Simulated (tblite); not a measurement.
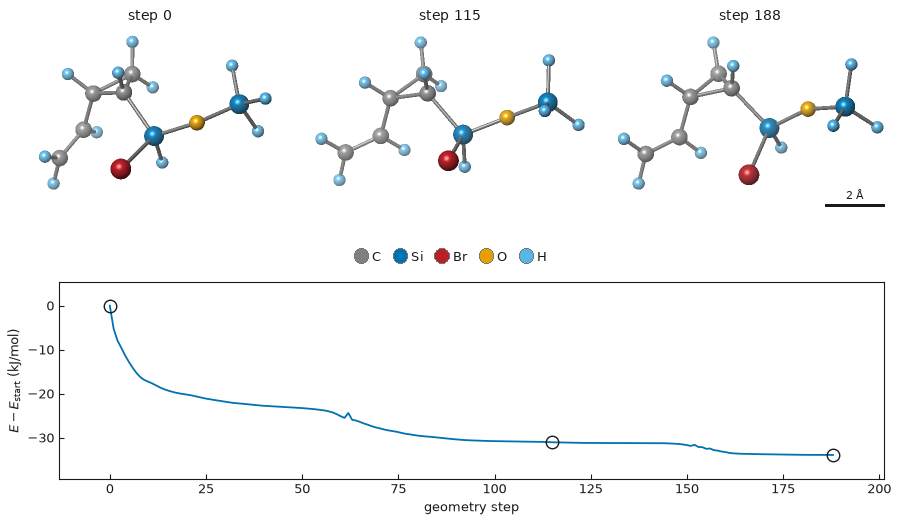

Frames of a relaxation of C5H11BrOSi2, marked on the history of the run. Style: ball-and-stick. Shown at a tilt.

Method: GFN2-xTB geometry optimisation, gas phase in tblite 0.8.0. 

> What happens along the run?

The energy falls by 33.9 kJ/mol in 188 geometry steps. An H atom moves most after the best rigid fit: 1.60 Å. By element the largest moves are H 1.60 Å, Br 1.43 Å, O 1.06 Å, Si 1.06 Å, C 0.69 Å. Near-neighbour distances that change, for instance: O–Si 1.666 → 1.608 Å, H–Si 1.484 → 1.453 Å, C–C 1.494 → 1.516 Å, C–C 1.485 → 1.469 Å. Bond angles that change, for instance: Si–O–Si 138.6° → 156.1°, O–Si–H 109.1° → 102.5°, C–Si–H 111.4° → 117.2°. Among other motions, torsion angles change about O–Si by about 155°, O–Si by about 150°, C–C by about 55°. From step 0 to 115: an H atom moves most (1.16 Å), energy −31.0 kJ/mol. From step 115 to 188: Br and H atoms move most (1.11 Å), energy −2.88 kJ/mol.

```csv
step,"E − E(0), kJ/mol"
0,0.00
1,-5.26
2,-7.93
3,-9.60
4,-11.34
5,-12.83
6,-14.18
7,-15.37
8,-16.29
9,-16.90
10,-17.28
19,-20.07
29,-21.69
38,-22.59
47,-23.11
57,-24.03
66,-26.76
76,-28.95
85,-29.95
94,-30.61
104,-30.83
113,-30.97
122,-31.18
132,-31.21
141,-31.23
151,-31.87
160,-33.26
169,-33.75
179,-33.89
188,-33.92
```

The GFN2-xTB geometry optimisation behind this (20 atoms in its input) took 3.9 s of wall time on one thread of Arm Neoverse N1, with a peak memory of 0.18 GiB. The host was shared with other jobs, which can slow a run.
